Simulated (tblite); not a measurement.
**Geometry relaxation, with input and output: C2H9ClO3Si2 (part 1 of 2)**

- system: C2H9ClO3Si2, SMILES CO[Si@@H](C)O[Si@H](O)Cl
- method: GFN2-xTB geometry optimisation, gas phase (tblite 0.8.0)

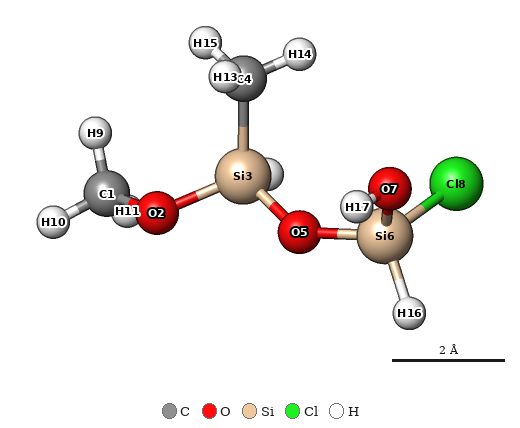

The starting structure (ball-and-stick view, seen at a tilt; atoms are numbered from 1 in the order of the input).

**Summary**

```tsv
quantity	value
outcome	converged
total energy	−798.0818 eV
hardware	1 CPU thread, shared host
wall time	1.8 s
peak memory	0.79 GiB
```

**The input**
```
{"job": {"xc": "GFN2-xTB", "basis": "xTB", "kind": "relax"}, "charge": 0, "multiplicity": 1}
C     -2.733700    -1.023300    -0.770800
O     -1.405800    -1.252700    -0.383300
Si    -0.338300     0.030900    -0.316400
C     -0.575600     1.050700     1.211000
O      1.190100    -0.537600    -0.494100
Si     2.749400    -0.051200    -0.396500
O      3.227300     0.004700     1.183900
Cl     2.915600     1.854600    -1.109700
H     -3.239600    -0.332200    -0.082800
H     -3.283300    -1.974900    -0.734800
H     -2.794800    -0.641000    -1.798000
H     -0.655800     0.889600    -1.485800
H     -0.361700     0.452100     2.123400
H      0.092000     1.913100     1.220800
H     -1.606700     1.415900     1.303800
H      3.648400    -0.946600    -1.140700
H      3.165700    -0.840100     1.660000
```

The first line tells a small driver script what to run in tblite; the rest is the geometry in Å.

Command:
```bash
OMP_NUM_THREADS=1 python <driver script> task.json out
```

**Output**
```
step      E/eV     max force
  0    -797.75106    1.690
  1    -797.84424    0.675
  2    -797.87358    0.459
  3    -797.89464    0.368
  4    -797.91000    0.354
  5    -797.92669    0.382
  6    -797.94609    0.457
  7    -797.96830    0.478
  8    -797.98497    0.273
  9    -797.99525    0.192
 10    -798.00378    0.296
 11    -798.01219    0.334
 12    -798.01993    0.238
 13    -798.02527    0.147
 14    -798.02820    0.111
 15    -798.03029    0.157
 16    -798.03245    0.144
 17    -798.03460    0.115
 18    -798.03659    0.109
 19    -798.03836    0.113
 20    -798.04010    0.120
 21    -798.04205    0.114
 22    -798.04417    0.129
 23    -798.04623    0.108
 24    -798.04784    0.090
 25    -798.04893    0.076
 26    -798.04975    0.076
 27    -798.05064    0.070
 28    -798.05170    0.078
 29    -798.05279    0.083
 30    -798.05360    0.065
 31    -798.05420    0.060
 32    -798.05479    0.061
 33    -798.05538    0.059
 34    -798.05599    0.085
 35    -798.05665    0.086
 36    -798.05738    0.076
 37    -798.05826    0.089
 38    -798.05930    0.097
 39    -798.06033    0.079
 40    -798.06122    0.075
 41    -798.06215    0.080
 42    -798.06291    0.068
 43    -798.06359    0.065
 44    -798.06451    0.070
 45    -798.06577    0.076
 46    -798.06695    0.072
 47    -798.06787    0.060
 48    -798.06851    0.053
 49    -798.06900    0.051
 50    -798.06949    0.050
 51    -798.06991    0.041
 52    -798.07019    0.042
 53    -798.07041    0.052
 54    -798.07067    0.058
 55    -798.07100    0.051
 56    -798.07130    0.033
 57    -798.07130    0.033
 58    -798.07137    0.020
 59    -798.07144    0.016
 60    -798.07148    0.017
 61    -798.07154    0.016
 62    -798.07157    0.013
 63    -798.07160    0.013
 64    -798.07163    0.015
 65    -798.07166    0.016
 66    -798.07170    0.013
 67    -798.07172    0.014
 68    -798.07175    0.015
 69    -798.07178    0.022
 70    -798.07183    0.021
 71    -798.07188    0.024
 72    -798.07192    0.019
 73    -798.07197    0.019
 74    -798.07203    0.022
 75    -798.07208    0.018
 76    -798.07212    0.017
 77    -798.07216    0.016
 78    -798.07222    0.020
 79    -798.07228    0.020
 80    -798.07237    0.030
 81    -798.07247    0.034
 82    -798.07259    0.028
 83    -798.07270    0.027
 84    -798.07281    0.024
 85    -798.07294    0.031
 86    -798.07311    0.038
 87    -798.07332    0.043
 88    -798.07350    0.042
 89    -798.07366    0.031
 90    -798.07380    0.033
 91    -798.07396    0.050
 92    -798.07417    0.050
 93    -798.07437    0.033
 94    -798.07452    0.029
 95    -798.07459    0.033
 96    -798.07469    0.036
 97    -798.07477    0.020
 98    -798.07491    0.016
 99    -798.07496    0.018
100    -798.07500    0.013
101    -798.07503    0.014
102    -798.07506    0.014
103    -798.07509    0.018
104    -798.07512    0.016
105    -798.07514    0.009
106    -798.07515    0.007
107    -798.07516    0.010
108    -798.07517    0.012
109    -798.07519    0.011
110    -798.07520    0.009
111    -798.07521    0.008
112    -798.07523    0.010
113    -798.07524    0.013
114    -798.07526    0.012
115    -798.07529    0.013
116    -798.07531    0.015
117    -798.07534    0.016
118    -798.07539    0.022
119    -798.07544    0.021
120    -798.07547    0.012
121    -798.07549    0.009
122    -798.07550    0.008
123    -798.07551    0.008
124    -798.07553    0.011
125    -798.07554    0.009
126    -798.07555    0.007
127    -798.07556    0.010
128    -798.07558    0.011
129    -798.07561    0.012
130    -798.07565    0.014
131    -798.07568    0.011
132    -798.07570    0.010
133    -798.07572    0.009
134    -798.07575    0.012
135    -798.07578    0.015
136    -798.07581    0.015
137    -798.07585    0.015
138    -798.07590    0.016
139    -798.07598    0.020
140    -798.07608    0.023
141    -798.07617    0.022
142    -798.07625    0.024
143    -798.07632    0.022
144    -798.07644    0.023
145    -798.07651    0.021
146    -798.07657    0.019
147    -798.07662    0.018
148    -798.07666    0.019
149    -798.07672    0.018
150    -798.07678    0.018
151    -798.07684    0.019
152    -798.07687    0.018
153    -798.07690    0.016
154    -798.07692    0.011
155    -798.07694    0.009
156    -798.07696    0.008
157    -798.07697    0.010
158    -798.07699    0.014
159    -798.07703    0.017
160    -798.07708    0.024
161    -798.07715    0.030
162    -798.07724    0.031
163    -798.07733    0.027
164    -798.07741    0.023
165    -798.07747    0.023
166    -798.07752    0.017
167    -798.07755    0.017
168    -798.07761    0.021
169    -798.07768    0.030
170    -798.07779    0.036
171    -798.07788    0.028
172    -798.07796    0.032
173    -798.07803    0.025
174    -798.07812    0.018
175    -798.07820    0.023
176    -798.07830    0.019
177    -798.07835    0.019
178    -798.07838    0.018
179    -798.07841    0.016
180    -798.07845    0.014
181    -798.07851    0.016
182    -798.07857    0.017
183    -798.07863    0.018
184    -798.07870    0.019
185    -798.07880    0.026
186    -798.07894    0.043
187    -798.07905    0.039
188    -798.07919    0.023
189    -798.07927    0.017
190    -798.07931    0.016
191    -798.07935    0.014
192    -798.07939    0.014
193    -798.07941    0.008
194    -798.07942    0.010
195    -798.07944    0.012
196    -798.07946    0.012
197    -798.07948    0.010
198    -798.07950    0.009
199    -798.07951    0.010
200    -798.07953    0.016
201    -798.07956    0.019
202    -798.07959    0.015
203    -798.07963    0.013
204    -798.07966    0.014
205    -798.07969    0.015
206    -798.07974    0.018
207    -798.07978    0.014
208    -798.07982    0.014
209    -798.07986    0.015
210    -798.07992    0.024
211    -798.07999    0.028
212    -798.08008    0.029
213    -798.08018    0.021
214    -798.08027    0.028
215    -798.08041    0.021
216    -798.08058    0.029
217    -798.08066    0.033
218    -798.08075    0.025
219    -798.08083    0.022
220    -798.08091    0.025
221    -798.08097    0.029
222    -798.08102    0.023
223    -798.08106    0.016
224    -798.08111    0.018
225    -798.08114    0.016
226    -798.08117    0.013
227    -798.08120    0.011
228    -798.08122    0.012
229    -798.08124    0.010
230    -798.08125    0.008
231    -798.08126    0.009
232    -798.08127    0.009
233    -798.08127    0.010
234    -798.08128    0.009
235    -798.08129    0.009
236    -798.08130    0.010
237    -798.08131    0.009
238    -798.08133    0.009
239    -798.08135    0.012
240    -798.08137    0.013
241    -798.08139    0.013
242    -798.08141    0.012
243    -798.08143    0.013
244    -798.08146    0.019
245    -798.08151    0.024
246    -798.08157    0.018
247    -798.08163    0.022
248    -798.08167    0.018
249    -798.08170    0.019
250    -798.08172    0.011
251    -798.08175    0.010
252    -798.08177    0.008
253    -798.08179    0.007
254    -798.08179    0.005
255    -798.08180    0.009
256    -798.08180    0.007
257    -798.08181    0.006
258    -798.08181    0.004
```

**Trajectory as extended XYZ (Å, eV, eV/Å), 12 frames, from step=0 to step=258**
```
17
Properties=species:S:1:pos:R:3:forces:R:3 step=0 energy=-797.75106
C    -2.7337   -1.0233   -0.7708   -0.2660  -0.3390   0.0950
O    -1.4058   -1.2527   -0.3833    0.7040   0.7920  -0.0690
Si   -0.3383    0.0309   -0.3164   -0.5780  -0.8210  -1.3590
C    -0.5756    1.0507    1.2110   -0.0640   0.1750   1.3980
O     1.1901   -0.5376   -0.4941    0.1540   0.1250   0.0900
Si    2.7494   -0.0512   -0.3965    0.0430   0.5430   0.3210
O     3.2273    0.0047    1.1839   -0.3410  -0.7510  -0.5490
Cl    2.9156    1.8546   -1.1097   -0.0850  -0.8140   0.3830
H    -3.2396   -0.3322   -0.0828    0.1820   0.0000  -0.2000
H    -3.2833   -1.9749   -0.7348    0.2800   0.1070   0.0230
H    -2.7948   -0.6410   -1.7980    0.0650   0.0620   0.2600
H    -0.6558    0.8896   -1.4858    0.2730  -0.1930   0.0980
H    -0.3617    0.4521    2.1234   -0.1260   0.4440  -0.4600
H     0.0920    1.9131    1.2208   -0.1370  -0.1300   0.0700
H    -1.6067    1.4159    1.3038    0.3690  -0.0900  -0.0240
H     3.6484   -0.9466   -1.1407   -0.5260   0.1650   0.1200
H     3.1657   -0.8401    1.6600    0.0530   0.7250  -0.1990
17
Properties=species:S:1:pos:R:3:forces:R:3 step=23 energy=-798.04623
C    -2.6835   -1.0757   -0.7611    0.0280   0.0040   0.0240
O    -1.3081   -1.1524   -0.5389    0.0230   0.0980  -0.0400
Si   -0.3448    0.1459   -0.4159   -0.0390   0.0370  -0.0350
C    -0.5690    1.0885    1.2167   -0.0020  -0.0240   0.0030
O     1.1222   -0.5458   -0.4292   -0.0180   0.0080  -0.0290
Si    2.6658   -0.0820   -0.3817    0.0100   0.0280   0.0380
O     3.2340   -0.0384    1.1327   -0.0060  -0.0300   0.0360
Cl    2.8675    1.7927   -0.9894    0.0300   0.0460  -0.0430
H    -3.1606   -0.4131   -0.0354   -0.0100  -0.0250   0.0080
H    -3.1020   -2.0781   -0.6646    0.0200   0.0280  -0.0270
H    -2.8832   -0.6858   -1.7626   -0.0310  -0.0520   0.0310
H    -0.4544    1.0293   -1.5827    0.0030  -0.0660   0.0550
H    -0.3473    0.4235    2.0521   -0.0620   0.0850   0.0060
H     0.1096    1.9357    1.2855   -0.0540  -0.0530  -0.0070
H    -1.5827    1.4631    1.3435    0.0730  -0.0170   0.0230
H     3.3482   -1.0389   -1.2194    0.0470  -0.0540  -0.0610
H     3.0813   -0.7564    1.7404   -0.0100  -0.0130   0.0170
17
Properties=species:S:1:pos:R:3:forces:R:3 step=46 energy=-798.06695
C    -2.6560   -1.1257   -0.7232    0.0120   0.0110   0.0090
O    -1.2665   -1.0833   -0.6200   -0.0140  -0.0370  -0.0380
Si   -0.3431    0.2329   -0.4422   -0.0190  -0.0040   0.0550
C    -0.6153    1.1211    1.2145   -0.0150   0.0260   0.0170
O     1.1318   -0.4388   -0.4989    0.0320   0.0580  -0.0270
Si    2.7046   -0.0911   -0.4102    0.0310  -0.0390   0.0300
O     3.2097   -0.1185    1.1295   -0.0010  -0.0480   0.0020
Cl    3.1025    1.7627   -1.0016   -0.0350  -0.0330   0.0020
H    -3.1252   -0.5304    0.0624   -0.0230  -0.0080   0.0230
H    -2.9731   -2.1657   -0.6277    0.0160   0.0380  -0.0090
H    -2.9831   -0.7355   -1.6909    0.0290  -0.0200   0.0210
H    -0.4619    1.1607   -1.5638   -0.0150   0.0120  -0.0530
H    -0.4765    0.4493    2.0612    0.0200   0.0240  -0.0510
H     0.0789    1.9490    1.3306    0.0040  -0.0390   0.0300
H    -1.6186    1.5325    1.2918    0.0000  -0.0080  -0.0140
H     3.3428   -1.0912   -1.2447   -0.0290   0.0320   0.0320
H     2.9422   -0.8161    1.7234    0.0060   0.0350  -0.0300
```

Hardware: one thread of Arm Neoverse V2. The machine was shared with other jobs.
